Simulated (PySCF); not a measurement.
Run report: C4H9N, NMR shielding calculation

- system: C4H9N (2-methylallylamine)
- method: GIAO B3LYP/pcSseg-1 NMR shielding, non-relativistic, gas phase (PySCF 2.14.0)

The geometry comes from this level: GFN2-xTB, MD frame at 4725 fs, 100 K. Figures and captions count atoms from 1; the log counts them from 0 in places.

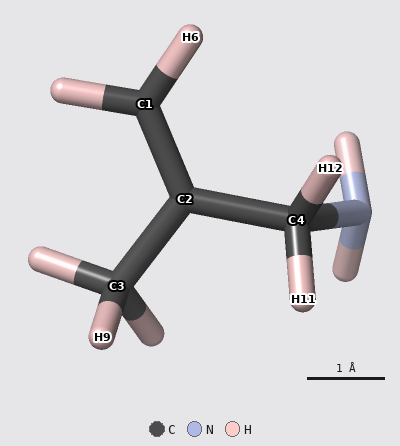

The structure (stick view, seen at a tilt; atoms are numbered from 1 in the order of the input). Bond lengths as drawn: C–C 1.34 to 1.50 Å, C–H 1.09 to 1.12 Å, C–N 1.47 Å and H–N 1.03 Å.

The input:
```
{"job": {"kind": "nmr", "xc": "B3LYP", "basis": "pcSseg-1", "pop": false}, "charge": 0, "multiplicity": 1}
C      0.953670    -0.967462     1.484428
C      1.070168    -1.154455     0.164865
C     -0.094768    -1.623850    -0.622007
C      2.340187    -0.877662    -0.576203
N      2.472435     0.494580    -1.072379
H      1.800336    -0.694491     2.133123
H      0.039905    -1.222383     2.015628
H     -0.235146    -1.022512    -1.526501
H      0.010658    -2.697232    -0.923228
H     -1.006258    -1.613733    -0.012445
H      2.378921    -1.579952    -1.431864
H      3.207308    -1.066257     0.052794
H      1.828615     0.729208    -1.838191
H      2.288201     1.201368    -0.346547
```

The first line tells a small driver script what to run in PySCF; the rest is the geometry in Å.

Run on 1 CPU thread, shared host.

Command:
```bash
OMP_NUM_THREADS=1 python <driver script> task.json out
```

The program's output:
```
coarse grid: 10992 points
cycle   1  E = -212.4496106093  dE =  3.491e-01  |g| = 4.773e-01  |ddm| = 3.178e+00
cycle   2  E = -212.4282536049  dE =  2.136e-02  |g| = 5.746e-01  |ddm| = 9.403e-01
cycle   3  E = -212.5075867240  dE = -7.933e-02  |g| = 5.419e-02  |ddm| = 5.169e-01
cycle   4  E = -212.5080340032  dE = -4.473e-04  |g| = 2.647e-02  |ddm| = 6.097e-02
cycle   5  E = -212.5081900143  dE = -1.560e-04  |g| = 4.599e-03  |ddm| = 2.556e-02
cycle   6  E = -212.5081946841  dE = -4.670e-06  |g| = 1.063e-03  |ddm| = 5.547e-03
final grid: 104176 points
cycle   7  E = -212.5467558522  dE = -2.708e-05  |g| = 5.905e-03  |ddm| = 2.265e-02
cycle   8  E = -212.5467523933  dE =  3.459e-06  |g| = 7.040e-03  |ddm| = 1.040e-02
cycle   9  E = -212.5467646135  dE = -1.222e-05  |g| = 5.452e-04  |ddm| = 5.769e-03
cycle  10  E = -212.5467646662  dE = -5.279e-08  |g| = 2.504e-04  |ddm| = 5.916e-04
cycle  11  E = -212.5467646807  dE = -1.449e-08  |g| = 6.419e-05  |ddm| = 2.409e-04
cycle  12  E = -212.5467646816  dE = -8.200e-10  |g| = 2.618e-05  |ddm| = 6.497e-05
```

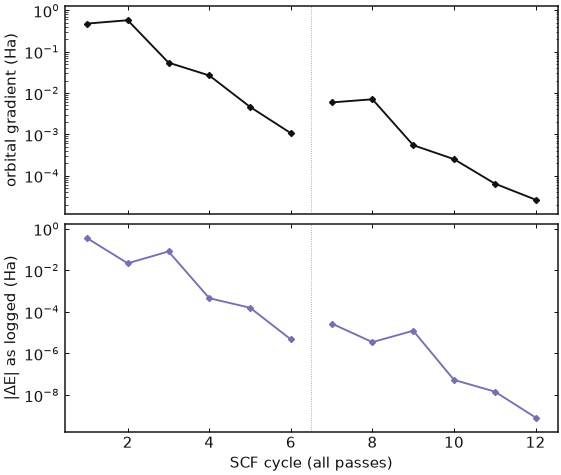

Convergence of the self-consistent field: orbital gradient and size of the energy change against the SCF cycle. The dotted line marks the change from a coarse to the final integration grid. The first 6 cycles use a coarse grid, the final grid takes over at cycle 7, and the field converges after 12 cycles in all.

```
converged SCF energy = -212.5467646816

GIAO shielding tensors (ppm)
atom      isotropic    diamagn.    paramagn.     s11        s22        s33       span
  0 C       61.507     252.964    -191.457    -40.077     89.219    135.381    175.458
  1 C       19.233     260.445    -241.212   -113.947     13.872    157.775    271.722
  2 C      154.508     248.317     -93.810    132.616    151.946    178.961     46.345
  3 C      127.644     241.876    -114.232    108.853    131.096    142.983     34.130
  4 N      213.014     319.255    -106.241    162.948    227.110    248.984     86.036
  5 H       26.464      30.768      -4.304     23.522     25.213     30.656      7.134
  6 H       26.563      32.582      -6.019     24.110     25.382     30.197      6.086
  7 H       29.635      32.433      -2.797     25.898     29.116     33.892      7.993
  8 H       29.181      28.193       0.988     25.991     26.886     34.666      8.674
  9 H       29.686      32.661      -2.975     26.125     28.835     34.097      7.973
 10 H       28.624      27.896       0.727     25.171     28.555     32.145      6.974
 11 H       28.253      27.935       0.319     23.381     28.395     32.984      9.602
 12 H       30.088      33.506      -3.418     24.116     28.124     38.023     13.907
 13 H       31.374      33.800      -2.426     25.462     29.386     39.274     13.812
```

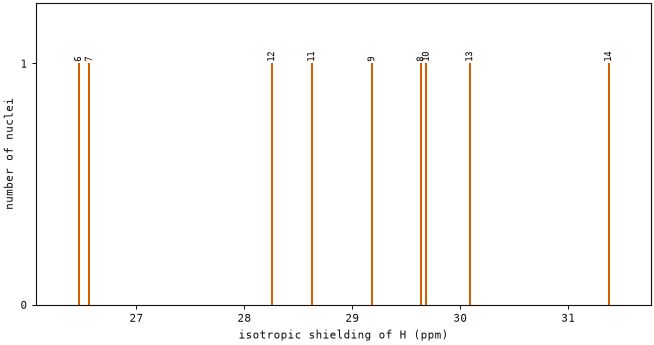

Isotropic shieldings of the hydrogen nuclei in this fixed geometry, labelled by atom number; shielding grows to the right, so chemical shift grows to the left. The least shielded is H6 (26.5 ppm), the most shielded H14 (31.4 ppm).

Key numbers:

| quantity | value |
| --- | --- |
| outcome | converged |
| total energy | −212.546765 hartree |
| HOMO | −6.32 eV |
| LUMO | 0.07 eV |
| dipole moment | 1.22 D |
| isotropic shielding, C | 19.2 to 154.5 ppm |
| isotropic shielding, N | 213.0 ppm |
| isotropic shielding, H | 26.5 to 31.4 ppm |
| wall time | 7.2 s |
| peak memory | 0.63 GiB |

Hardware: one thread of AMD EPYC 9B14. The machine was shared with other jobs.
